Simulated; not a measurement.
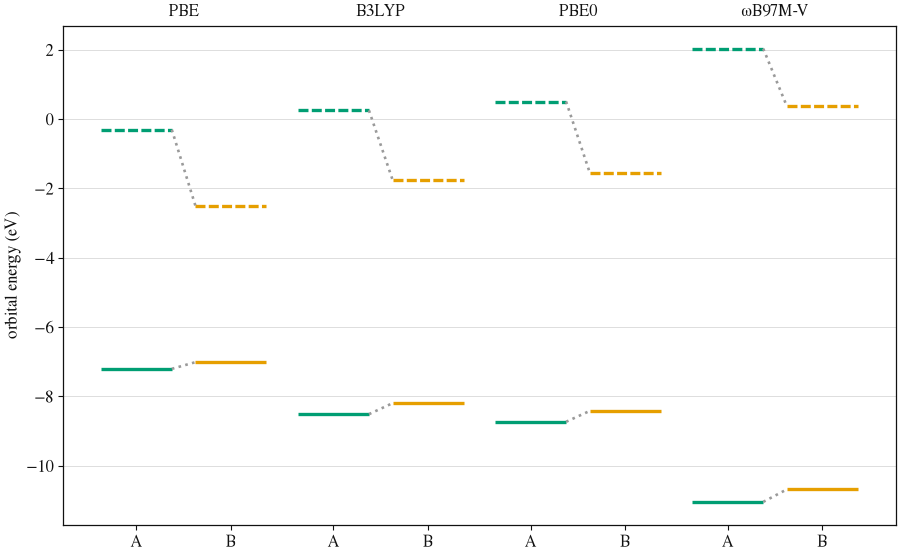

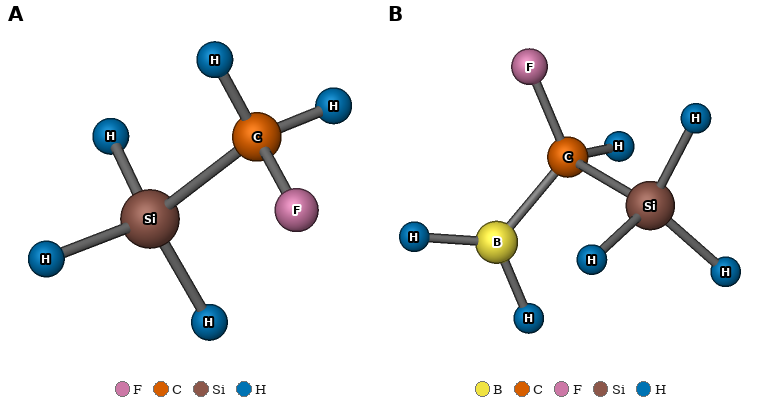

One change: A, CH₅FSi (SMILES FC[SiH3]), becomes B, CH₆BFSi (SMILES B[C@@H](F)[SiH3]). H on C is replaced by BH₂. HOMO (solid) and LUMO (dashed) computed in def2-TZVPP at PBE0-D4/def2-TZVP geometries, both minima by their frequencies, gas phase. Empty levels above zero depend strongly on the basis.

### What does the change do to HOMO and LUMO?

PBE: the HOMO rises by 0.19 eV, the LUMO falls by 2.20 eV, and the separation goes from 6.90 to 4.51 eV. B3LYP: the HOMO rises by 0.32 eV, the LUMO falls by 2.01 eV, and the separation goes from 8.76 to 6.44 eV. PBE0: the HOMO rises by 0.31 eV, the LUMO falls by 2.05 eV, and the separation goes from 9.24 to 6.87 eV. ωB97M-V: the HOMO rises by 0.36 eV, the LUMO falls by 1.66 eV, and the separation goes from 13.08 to 11.05 eV.

### Do the functionals agree on the effect?

They agree on the direction for both levels; the HOMO shift lies between 0.19 and 0.36 eV and the LUMO shift between −2.20 and −1.66 eV, while the separations themselves differ by up to 6.5 eV between functionals.
